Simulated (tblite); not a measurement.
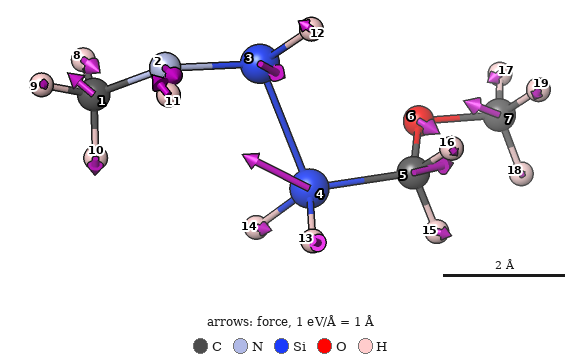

Starting geometry of C3H12NOSi2 (multiplicity 2) with the computed forces as purple arrows. A ball-and-stick model, seen at a tilt.

Method: GFN2-xTB geometry optimisation, gas phase (tblite). 

> What follows when this structure is relaxed?

It isn't relaxed: the largest force vector, on Si4, is 1.29 eV/Å. The final displacements have little in common with the starting forces (cosine between the two patterns 0.15). H8 moves most after the best rigid fit: 2.12 Å. Largest moves by element: H 2.12 Å, C 0.67 Å, Si 0.66 Å, O 0.58 Å, N 0.46 Å. Near-neighbour distances that change, for instance: Si3–Si4 2.319 → 2.281 Å, Si4–C5 1.876 → 1.909 Å, O6–C7 1.429 → 1.400 Å, C5–O6 1.435 → 1.415 Å. Bond angles that change, for instance: Si3–Si4–H13 108.8° → 133.6°, Si4–Si3–H12 109.4° → 125.0°, Si4–C5–O6 115.3° → 104.6°. Among other motions, groups turn about Si4–C5 by about 35°. After 196 geometry steps the energy has fallen by 0.428 eV. Cost: 3.6 s on 1 thread of Intel(R) Xeon(R) Processor @ 2.70GHz, on a shared host.
